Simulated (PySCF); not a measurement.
```xyz
13

Si    3.2767   -0.2434   -0.1180
C     1.4725    0.1634    0.0427
C     0.2953    0.4269    0.1498
Si   -1.4860    0.8664    0.2838
Br   -1.9336    2.3546   -1.3234
C    -2.5700   -0.6485   -0.1130
Cl   -2.3667   -1.8640    1.1851
H     3.9399    0.9456   -0.6528
H     3.3847   -1.3832   -1.0292
H     3.7614   -0.5771    1.2227
H    -1.8581    1.4965    1.5405
H    -2.2904   -1.1325   -1.0477
H    -3.6301   -0.4041   -0.1581
```

Geometry: GFN2-xTB.

Computed with CAM-B3LYP/def2-SVPD, SCF density, gas phase in PySCF 2.14.0.

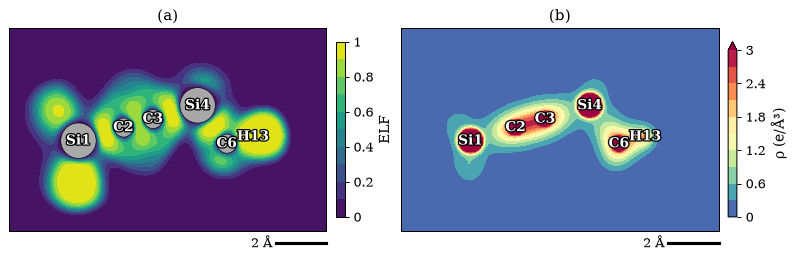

C3H6BrClSi2. (a) ELF; (b) electron density on the plane of atoms C3, Si4 and C6. Grey discs cover the atomic cores in the ELF map.

> Read the bonding off the picture.

- The plane passes through Si, C and H nuclei.
- C–C (1.21 Å): the density is about 2.8 e/Å³ at the midpoint; the ELF peaks at about 0.90 between the atoms; a multiple bond.
- C–Si (1.84 Å): ρ at the midpoint is about 0.97 e/Å³; the ELF peaks at about 0.95 between the atoms; a covalent bond.
- C–H (1.09 Å): ρ at the midpoint is about 2 e/Å³; the ELF climbs to about 1 towards the hydrogen, as it does in any bond to H; a covalent bond by its length.
- C–Si (1.90 Å): the density is about 0.96 e/Å³ at the midpoint; the ELF peaks at about 1 between the atoms; localised, covalent bonding.

Time and hardware: the TDDFT CAM-B3LYP/def2-SVPD run behind this (13 atoms in its input) needed 2.1 min of wall time on one thread of Arm Neoverse N1, with a peak memory of 1 GiB. The host was shared with other jobs.
